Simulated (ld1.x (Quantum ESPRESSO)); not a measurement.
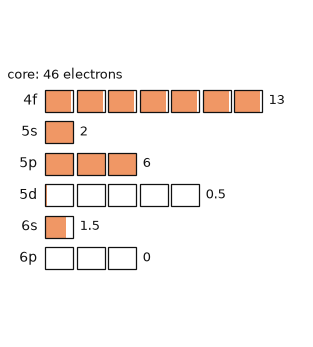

*The valence shells of the reference configuration: a box for each of the 2l + 1 orbitals, shaded by the share of the shell that is filled, with the electron count at the right.*

Pseudopotential generation for Tm

- system: thulium (Tm, Z = 69), core [Kr] 4d10, reference valence 4f13 5s2 5p6 5d0.5 6s1.5 6p0, valence charge 23.
- method: PAW potential, LDA (PZ), scalar-relativistic, made with ld1.x (Quantum ESPRESSO) 7.5

### Input
```
 &input
   title='Tm', zed=69., rel=1, dft='PZ', iswitch=3,
   config='[Xe] 4f13 5d0.5 6s1.5 6p0',
   nld=4, rlderiv=3.95, eminld=-6.0, emaxld=5.0, deld=0.02
 /
 &inputp
   pseudotype=3, lpaw=.true., tm=.true., lloc=-1, rcloc=2.25,
   nlcc=.true., new_core_ps=.true.,
   which_augfun='BESSEL', rmatch_augfun=0.95,
   file_pseudopw='Tm.UPF', file_wfcaegen='ae.wfc', file_wfcncgen='nc.wfc', file_beta='beta', file_chi='chi', file_wfcusgen='us.wfc'
 /
8
5S  1  0   2.00   0.00  1.60  1.85  0.0
6S  2  0   1.50   0.00  1.60  1.85  0.0
5P  2  1   6.00   0.00  2.05  2.70  0.0
6P  3  1   0.00   0.00  2.05  2.70  0.0
5D  3  2   0.50   0.00  3.25  3.66  0.0
5D  3  2   0.00   2.10  3.25  3.66  0.0
4F  4  3  13.00   0.00  1.25  1.40  0.0
4F  4  3   0.00   1.35  1.25  1.40  0.0
 &test
   configts(1)='4f13 5s2 5p6 5d0.5 6s1.5 6p0'
 /
```

### Input of the test run
```
 &input
   title='Tm', zed=69., rel=1, dft='PZ', iswitch=2,
   config='[Xe] 4f13 5d0.5 6s1.5 6p0'
 /
 &test
   file_pseudo='Tm.UPF', nconf=10,
   configts(1)='4f13 5s2 5p6 5d0.5 6s1.5 6p0',
   configts(2)='4f13 5s2 5p6 5d0 6s2 6p0',
   configts(3)='4f13 5s2 5p6 5d0 6s1 6p0',
   configts(4)='4f13 5s2 5p6 5d0 6s0 6p0',
   configts(5)='4f14 5s2 5p6 5d0 6s0 6p0',
   configts(6)='4f13 5s2 5p6 5d0 6s1.5 6p0',
   configts(7)='4f11 5s2 5p6 5d0 6s0 6p0',
   configts(8)='4f13 5s1 5p6 5d0 6s2 6p0',
   configts(9)='4f13 5s2 5p6 5d0.5 6s1.5 6p0', lsdts(9)=1,
   configts(10)='4f13 5s2 5p6 5d0 6s2 6p0', lsdts(10)=1
 /
```

Hardware: 1 CPU thread, shared host.

Launched with:
```bash
ld1.x < Tm.in > Tm.out
```

### The program's output
```
     Program LD1 v.7.5
     --------------------------- All-electron run ----------------------------

     Tm
     scalar relativistic calculation

     atomic number is 69.00
     dft =PZ   lsd =0 sic =0 latt =0  beta=0.20 tr2=1.0E-14
     Exchange-correlation= PZ
                           (   1   1   0   0   0   0   0)
     mesh =1269 r(mesh) = 101.07810 a.u. xmin = -7.00 dx = 0.01250
     1 Ry =  13.60569312 eV, c = 137.03599908

     n l     nl                  e(Ry)          e(Ha)          e(eV)
     1 0     1S 1( 2.00)     -4353.9764     -2176.9882    -59238.8672
     2 0     2S 1( 2.00)      -734.6482      -367.3241     -9995.3983
     2 1     2P 1( 6.00)      -648.8877      -324.4438     -8828.5668
     3 0     3S 1( 2.00)      -165.0531       -82.5265     -2245.6612
     3 1     3P 1( 6.00)      -139.0877       -69.5439     -1892.3849
     4 0     4S 1( 2.00)       -32.4528       -16.2264      -441.5432
     4 1     4P 1( 6.00)       -23.9163       -11.9581      -325.3978
     3 2     3D 1(10.00)      -106.9760       -53.4880     -1455.4830
     5 0     5S 1( 2.00)        -3.9107        -1.9554       -53.2085
     5 1     5P 1( 6.00)        -1.9658        -0.9829       -26.7459
     4 2     4D 1(10.00)       -12.5813        -6.2906      -171.1767
     4 3     4F 1(13.00)        -0.2223        -0.1112        -3.0249
     5 2     5D 1( 0.50)        -0.0637        -0.0318        -0.8664
     6 0     6S 1( 1.50)        -0.2933        -0.1466        -3.9904
     6 1     6P 1( 0.00)        -0.0886        -0.0443        -1.2052

     final scf error:  8.7E-15 reached in  39 iterations

     Etot =  -27117.944790 Ry,  -13558.972395 Ha, -368958.434944 eV

     Ekin =   29472.145706 Ry,   14736.072853 Ha,  400988.970158 eV
     Encl =  -66673.516320 Ry,  -33336.758160 Ha, -907139.402478 eV
     Eh   =   10636.839076 Ry,    5318.419538 Ha,  144721.568261 eV
     Exc  =    -553.413253 Ry,    -276.706626 Ha,   -7529.570886 eV

     normalization and overlap integrals

     s(1S/1S) =  1.000000  <r> =   0.0200  <r2> =    0.0005  r(max) =   0.0126
     s(2S/2S) =  1.000000  <r> =   0.0849  <r2> =    0.0085  r(max) =   0.0718
     s(2P/2P) =  1.000000  <r> =   0.0754  <r2> =    0.0069  r(max) =   0.0588
     s(3S/3S) =  1.000000  <r> =   0.2212  <r2> =    0.0559  r(max) =   0.2026
     s(3P/3P) =  1.000000  <r> =   0.2205  <r2> =    0.0563  r(max) =   0.2001
     s(4S/4S) =  1.000000  <r> =   0.4981  <r2> =    0.2802  r(max) =   0.4623
     s(4P/4P) =  1.000000  <r> =   0.5287  <r2> =    0.3183  r(max) =   0.4860
     s(3D/3D) =  1.000000  <r> =   0.1999  <r2> =    0.0469  r(max) =   0.1638
     s(5S/5S) =  1.000000  <r> =   1.2302  <r2> =    1.7080  r(max) =   1.0952
     s(5P/5P) =  1.000000  <r> =   1.4773  <r2> =    2.4976  r(max) =   1.2566
     s(4D/4D) =  1.000000  <r> =   0.5718  <r2> =    0.3800  r(max) =   0.4983
     s(4F/4F) =  1.000001  <r> =   0.8125  <r2> =    0.9360  r(max) =   0.4921
     s(5D/5D) =  1.000000  <r> =   3.8223  <r2> =   19.4732  r(max) =   2.1780
     s(6S/6S) =  1.000000  <r> =   3.9552  <r2> =   17.9115  r(max) =   3.2900
     s(6P/6P) =  1.000000  <r> =   5.8978  <r2> =   40.4327  r(max) =   4.7870

     ------------------------ End of All-electron run ------------------------

     --------------------- Generating PAW atomic setup --------------------

      Generating local potential from pseudized AE potential:
      Matching radius rcloc =   2.2500

      Local pseudo, rcloc= 2.261 Estimated cut-off energy=     4.86 Ry

      Computing core charge for nlcc:

       r > 0.64 : true rho core
      Core charge pseudized with two Bessel functions
      Integrated core pseudo-charge :  26.94
      Wfc-us  5S rcutus= 1.851  Estimated cut-off energy=    15.74 Ry
      Wfc-us  6S rcutus= 1.851  Estimated cut-off energy=    31.03 Ry
      Wfc-us  5P rcutus= 2.694  Estimated cut-off energy=    11.98 Ry
      Wfc-us  6P rcutus= 2.694  Estimated cut-off energy=    22.51 Ry
      Wfc-us  5D rcutus= 3.636  Estimated cut-off energy=     8.58 Ry
      Wfc-us  5D rcutus= 3.636  Estimated cut-off energy=     9.40 Ry
      Wfc-us  4F rcutus= 1.406  Estimated cut-off energy=    80.66 Ry
      Wfc-us  4F rcutus= 1.406  Estimated cut-off energy=   133.99 Ry

     Required augmentation: BESSEL   radius:    0.950000
     Suggested rho cutoff for augmentation: 169.70 Ry

     Estimated PAW energy = -929.710449 Ryd

     The PAW screened D coefficients
     2.54101     1.04339     0.00000     0.00000     0.00000     0.00000
     0.00000     0.00000
     1.04339     0.32261     0.00000     0.00000     0.00000     0.00000
     0.00000     0.00000
     0.00000     0.00000    -1.14394     0.25574     0.00000     0.00000
     0.00000     0.00000
     0.00000     0.00000     0.25574    -0.00699     0.00000     0.00000
     0.00000     0.00000
     0.00000     0.00000     0.00000     0.00000    -0.07919     0.04915
     0.00000     0.00000
     0.00000     0.00000     0.00000     0.00000     0.04915     0.30307
     0.00000     0.00000
     0.00000     0.00000     0.00000     0.00000     0.00000     0.00000
    -3.10814    -2.91456
     0.00000     0.00000     0.00000     0.00000     0.00000     0.00000
    -2.91456    -5.94628

     The PAW descreened D coefficients (US)
    -5.34913    -1.99988     0.00000     0.00000     0.00000     0.00000
     0.00000     0.00000
    -1.99988    -0.81123     0.00000     0.00000     0.00000     0.00000
     0.00000     0.00000
     0.00000     0.00000     9.64360    -3.65164     0.00000     0.00000
     0.00000     0.00000
     0.00000     0.00000    -3.65164    -4.10463     0.00000     0.00000
     0.00000     0.00000
     0.00000     0.00000     0.00000     0.00000     5.54805     5.57185
     0.00000     0.00000
     0.00000     0.00000     0.00000     0.00000     5.57185     2.38907
     0.00000     0.00000
     0.00000     0.00000     0.00000     0.00000     0.00000     0.00000
     6.36375     0.54172
     0.00000     0.00000     0.00000     0.00000     0.00000     0.00000
     0.54172    -5.72433

     ------------------- End of pseudopotential generation -------------------

     --------------------------- All-electron run ----------------------------

     Tm
     scalar relativistic calculation

     atomic number is 69.00
     dft = SLA  PZ   NOGX NOGC   lsd =0 sic =0 latt =0  beta=0.20 tr2=1.0E-14
     Exchange-correlation=  SLA  PZ   NOGX NOGC
                           (   1   1   0   0   0   0   0)
     mesh =1269 r(mesh) = 101.07810 a.u. xmin = -7.00 dx = 0.01250
     1 Ry =  13.60569312 eV, c = 137.03599908

     n l     nl                  e(Ry)          e(Ha)          e(eV)
     1 0     1S 1( 2.00)     -4353.9764     -2176.9882    -59238.8672
     2 0     2S 1( 2.00)      -734.6482      -367.3241     -9995.3983
     2 1     2P 1( 6.00)      -648.8877      -324.4438     -8828.5668
     3 0     3S 1( 2.00)      -165.0531       -82.5265     -2245.6612
     3 1     3P 1( 6.00)      -139.0877       -69.5439     -1892.3849
     4 0     4S 1( 2.00)       -32.4528       -16.2264      -441.5432
     4 1     4P 1( 6.00)       -23.9163       -11.9581      -325.3978
     3 2     3D 1(10.00)      -106.9760       -53.4880     -1455.4830
     5 0     5S 1( 2.00)        -3.9107        -1.9554       -53.2085
     5 1     5P 1( 6.00)        -1.9658        -0.9829       -26.7459
     4 2     4D 1(10.00)       -12.5813        -6.2906      -171.1767
     4 3     4F 1(13.00)        -0.2223        -0.1112        -3.0249
     5 2     5D 1( 0.50)        -0.0637        -0.0318        -0.8664
     6 0     6S 1( 1.50)        -0.2933        -0.1466        -3.9904
     6 1     6P 1( 0.00)        -0.0886        -0.0443        -1.2052

     final scf error:  8.7E-15 reached in  39 iterations

     Etot =  -27117.944790 Ry,  -13558.972395 Ha, -368958.434944 eV

     Ekin =   29472.145706 Ry,   14736.072853 Ha,  400988.970158 eV
     Encl =  -66673.516320 Ry,  -33336.758160 Ha, -907139.402478 eV
     Eh   =   10636.839076 Ry,    5318.419538 Ha,  144721.568261 eV
     Exc  =    -553.413253 Ry,    -276.706626 Ha,   -7529.570886 eV

     normalization and overlap integrals

     s(1S/1S) =  1.000000  <r> =   0.0200  <r2> =    0.0005  r(max) =   0.0126
     s(2S/2S) =  1.000000  <r> =   0.0849  <r2> =    0.0085  r(max) =   0.0718
     s(2P/2P) =  1.000000  <r> =   0.0754  <r2> =    0.0069  r(max) =   0.0588
     s(3S/3S) =  1.000000  <r> =   0.2212  <r2> =    0.0559  r(max) =   0.2026
     s(3P/3P) =  1.000000  <r> =   0.2205  <r2> =    0.0563  r(max) =   0.2001
     s(4S/4S) =  1.000000  <r> =   0.4981  <r2> =    0.2802  r(max) =   0.4623
     s(4P/4P) =  1.000000  <r> =   0.5287  <r2> =    0.3183  r(max) =   0.4860
     s(3D/3D) =  1.000000  <r> =   0.1999  <r2> =    0.0469  r(max) =   0.1638
     s(5S/5S) =  1.000000  <r> =   1.2302  <r2> =    1.7080  r(max) =   1.0952
     s(5P/5P) =  1.000000  <r> =   1.4773  <r2> =    2.4976  r(max) =   1.2566
     s(4D/4D) =  1.000000  <r> =   0.5718  <r2> =    0.3800  r(max) =   0.4983
     s(4F/4F) =  1.000001  <r> =   0.8125  <r2> =    0.9360  r(max) =   0.4921
     s(5D/5D) =  1.000000  <r> =   3.8223  <r2> =   19.4732  r(max) =   2.1780
     s(6S/6S) =  1.000000  <r> =   3.9552  <r2> =   17.9115  r(max) =   3.2900
     s(6P/6P) =  1.000000  <r> =   5.8978  <r2> =   40.4327  r(max) =   4.7870

     ------------------------ End of All-electron run ------------------------

     Computing logarithmic derivative in   3.94387
     Computing logarithmic derivative in   3.94387
     Computing the partial wave expansion
     R is outside the sphere for l=    0 j= 0.00
     R is outside the sphere for l=    0 j= 0.00
     R is outside the sphere for l=    1 j= 0.00
     R is outside the sphere for l=    1 j= 0.00
     R is outside the sphere for l=    2 j= 0.00
     R is outside the sphere for l=    2 j= 0.00
     R is outside the sphere for l=    3 j= 0.00
     R is outside the sphere for l=    3 j= 0.00

     ---------------------- Testing the pseudopotential ----------------------

     Tm
     scalar relativistic calculation

     atomic number is 69.00   valence charge is 23.00
     dft = SLA  PZ   NOGX NOGC   lsd =0 sic =0 latt =0  beta=0.20 tr2=1.0E-14
     mesh =1269 r(mesh) = 101.07810 xmin = -7.00 dx = 0.01250

     n l     nl             e AE (Ry)        e PS (Ry)    De AE-PS (Ry)
     4 3     4F   1(13.00)       -0.22233       -0.22173       -0.00060
     1 0     5S   1( 2.00)       -3.91075       -3.90878       -0.00197
     2 1     5P   1( 6.00)       -1.96579       -1.96660        0.00081
     3 2     5D   1( 0.50)       -0.06368       -0.06418        0.00050
     2 0     6S   1( 1.50)       -0.29329       -0.29301       -0.00029
     3 1     6P   1( 0.00)       -0.08858       -0.08781       -0.00077

     eps = 7.8E-16  iter = 54

     Etot =  -27117.944790 Ry,  -13558.972395 Ha, -368958.434944 eV
     Etotps =  -929.710468 Ry,    -464.855234 Ha,  -12649.355327 eV

     Ekin =     803.648531 Ry,     401.824266 Ha,   10934.195294 eV
     Encl =   -1605.081044 Ry,    -802.540522 Ha,  -21838.240124 eV
     Ehrt =     425.138390 Ry,     212.569195 Ha,    5784.302476 eV
     Ecxc =    -553.416346 Ry,    -276.708173 Ha,   -7529.612973 eV
     (Ecc =    -110.898157 Ry,     -55.449079 Ha,   -1508.846298 eV)

     ---------------------- End of pseudopotential test ----------------------
```

### Output of the test run (extracts)
```
     ---------------------- Testing the pseudopotential ----------------------

     Tm
     scalar relativistic calculation

     atomic number is 69.00   valence charge is 23.00
     dft =SLA  PZ   NOGX NOGC   lsd =0 sic =0 latt =0  beta=0.20 tr2=1.0E-14
     mesh =1269 r(mesh) = 101.07810 xmin = -7.00 dx = 0.01250

     n l     nl             e AE (Ry)        e PS (Ry)    De AE-PS (Ry)
     4 3     4F   1(13.00)       -0.22233       -0.22173       -0.00060
     1 0     5S   1( 2.00)       -3.91075       -3.90878       -0.00197
     2 1     5P   1( 6.00)       -1.96579       -1.96659        0.00081
     3 2     5D   1( 0.50)       -0.06368       -0.06418        0.00050
     2 0     6S   1( 1.50)       -0.29329       -0.29301       -0.00029
     3 1     6P   1( 0.00)       -0.08858       -0.08781       -0.00077

     eps = 5.3E-15  iter = 76

     Etot =  -27117.944790 Ry,  -13558.972395 Ha, -368958.434944 eV
     Etotps =  -929.710466 Ry,    -464.855233 Ha,  -12649.355292 eV

     Ekin =     803.648508 Ry,     401.824254 Ha,   10934.194972 eV
     Encl =   -1605.081017 Ry,    -802.540508 Ha,  -21838.239754 eV
     Ehrt =     425.138389 Ry,     212.569195 Ha,    5784.302462 eV
     Ecxc =    -553.416346 Ry,    -276.708173 Ha,   -7529.612971 eV
     (Ecc =    -110.898157 Ry,     -55.449079 Ha,   -1508.846298 eV)

     ---------------------- End of pseudopotential test ----------------------
```

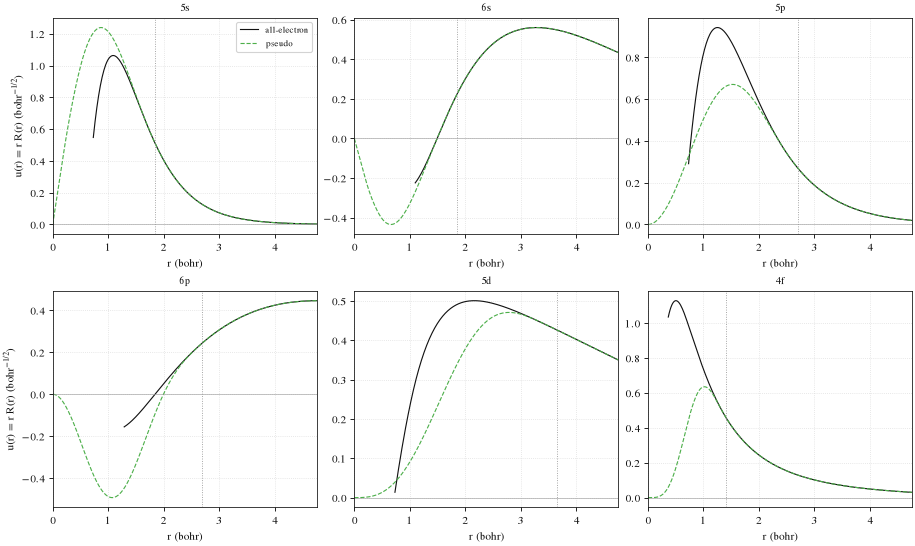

*Partial waves u(r) = r R(r), all-electron (solid) and pseudo (dashed). Dotted lines mark the matching radii. The innermost oscillations of some all-electron curves aren't drawn.*

Pseudo-waves: 5s has no node; 6s has a node at about 1.5 bohr; 5p has no node; 6p has a node at about 2.0 bohr; 5d has no node; 4f has no node. A node in 6s and 6p is allowed, since a lower shell of the same l is also in the valence. The s and p channels couldn't be tested for ghost states or cutoffs, since the overlap operator isn't positive definite there.

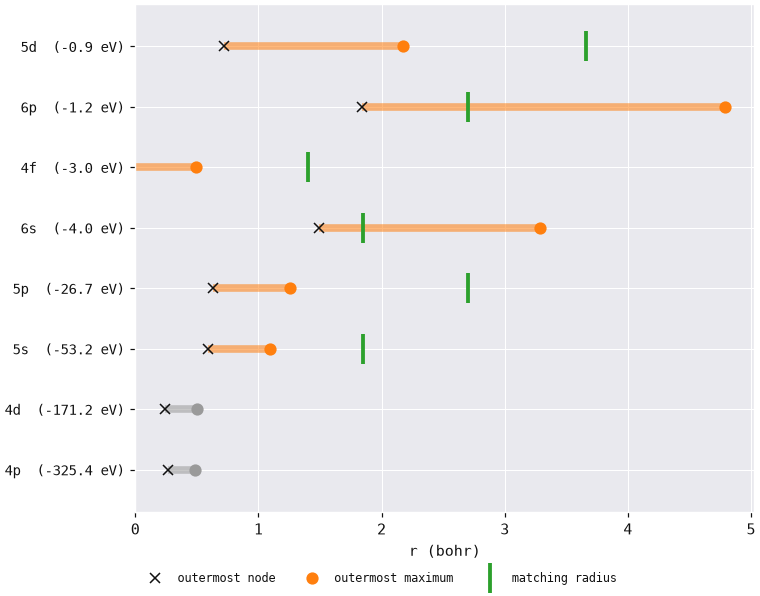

*Outer shells of the all-electron reference atom: each bar runs from the outermost node (or the nucleus) to the outermost maximum of u(r); the tick is the radius chosen for the pseudo-wave. Shells without a tick have no pseudo-wave of their own. Levels, nodes and maxima are from ld1.x, scalar-relativistic.*

- Radii against the shells: 5s: 1.85 bohr, outside the maximum; 5p: 2.70 bohr, outside the maximum; 6s: 1.85 bohr, between node and maximum; 4f: 1.40 bohr, outside the maximum; 6p: 2.70 bohr, between node and maximum; 5d: 3.66 bohr, outside the maximum.

### Key numbers

- outcome: generated, but the overlap operator is not positive, so unusable
- configuration tests: test run stopped at test 1 of 9 (negative rho)
- lowest eigenvalue of the overlap operator S in a Bessel basis (separate test): -12 (p channel); it is negative, so in a basis up to 400 Ry S is not positive definite
- range over which the phases arctan(r u′/u) at the test radius agree within 0.05 rad (a looser test near the poles than one of phase shifts): d: up to about 1.2 Ry; f: over the whole range computed; p: not judged; s: not judged
- wall time: 1.9 s

### Remarks

The s and p channels couldn't be tested for ghost states or cutoffs, since the overlap operator isn't positive definite there.
